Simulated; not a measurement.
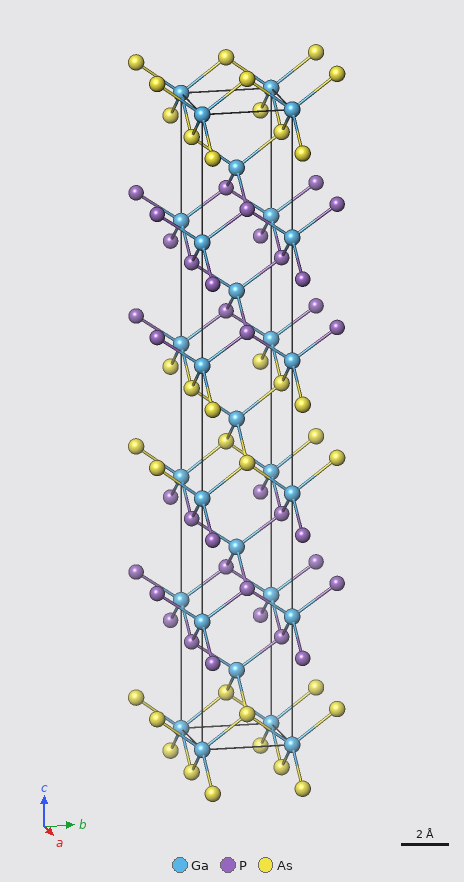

View slightly off an axis, drawn as a ball-and-stick model. The conventional unit cell is drawn as a box. Some neighbours outside the box are added.

Ga₅As₂P₃, space group I-4m2 (No. 119), a = 3.958 Å, b = 3.958 Å, c = 28.028 Å, α = 90.00°, β = 90.00°, γ = 90.00°. Provenance: a structure type filled with these elements by a generator (whether the compound takes this form wasn't checked). Earlier steps of the study, as a rule a relaxation of our own, may have changed the cell and positions, so they can lie some per cent off the listed ones. An electronic-structure calculation with the program was run on it.

This one geometry was computed with an electronic-structure code (DFT, plane waves, PAW) at three levels of theory: r2SCAN, PBE and LDA.

**Which level gives the highest pressure at this volume, and what does that say about its equilibrium volume?**

Highest: PBE (0.0 GPa), which points to the largest equilibrium volume. Lowest, with the smallest volume: LDA (-4.8 GPa). Levels within 0.5 GPa of each other can't be told apart.

**How does the band gap change with the level of theory?**

LDA: a gap of 0.71 eV, direct; PBE: a gap of 0.93 eV, direct; r2SCAN: a gap of 1.42 eV, direct.

**Collect the results in a table.**

| level | cutoff (eV) | k-mesh of the run's cell | gap (eV) | pressure (GPa) |
| --- | --- | --- | --- | --- |
| r2SCAN | 500 | 10×10×10 | 1.42 | -2.6 |
| PBE | 420 | 10×10×10 | 0.93 | 0.0 |
| LDA | 420 | 10×10×10 | 0.71 | -4.8 |

Gaps are taken on the k-mesh, the band path or extra points of each run.

Wall time of the runs with 10 atoms in the input: PBE single point, 6.3 min; LDA single point, 7.5 min; r2SCAN single point, 12 min. They ran on 4 threads of Intel Xeon at 2.5 GHz (Skylake/Cascade Lake). Launch command: `dft run input.yaml --threads 4 --pin off --max-ram 8192MiB --backend cpu --events-out ev --progress --plain --runs-dir out`. This isn't a like-for-like benchmark. The hosts were shared, so the times are rough. The program was a development build.
